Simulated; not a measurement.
# Layer-resolved density of states of 1T-BiSBr monolayer

The density of states of 1T-BiSBr monolayer, projected onto the atoms of each layer (PBE-D3(BJ), 12 × 12 k-points in the plane). Symbols along the top name the layers, the dashed line is the valence edge. The brightest or darkest 1 % of values share one colour.

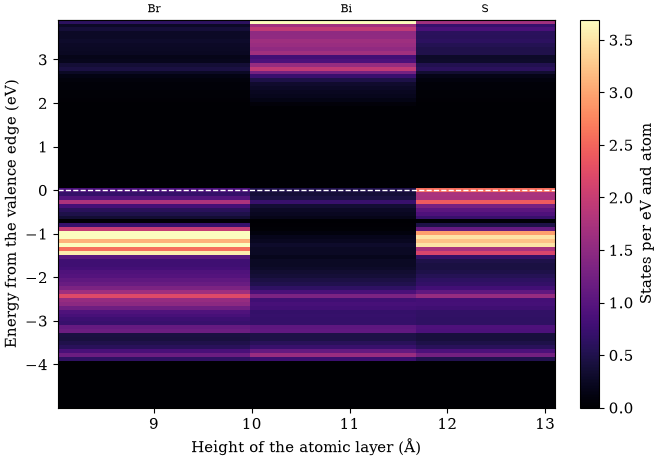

On this mesh of k-points the gap is 1.87 eV, and no layer has states in it. In the top 1 eV of the valence band the S layer at 12.4 Å has the most states per atom (1.41 per eV), in the lowest 1 eV of the conduction band the Bi layer at 11.0 Å (0.51). Only some of the empty bands were computed, so the map stops below the last of them and may lack states near its top. Spin–orbit coupling is left out. Whether such a sheet can be made isn't tested here.

Cost of the run (SCF, bands and DOS, PBE-D3(BJ), BiSBr, 3 atoms, k-mesh 12×12×1, cutoff 420 eV): 13 s of wall time on 2 threads of Arm Neoverse V1, shared host.
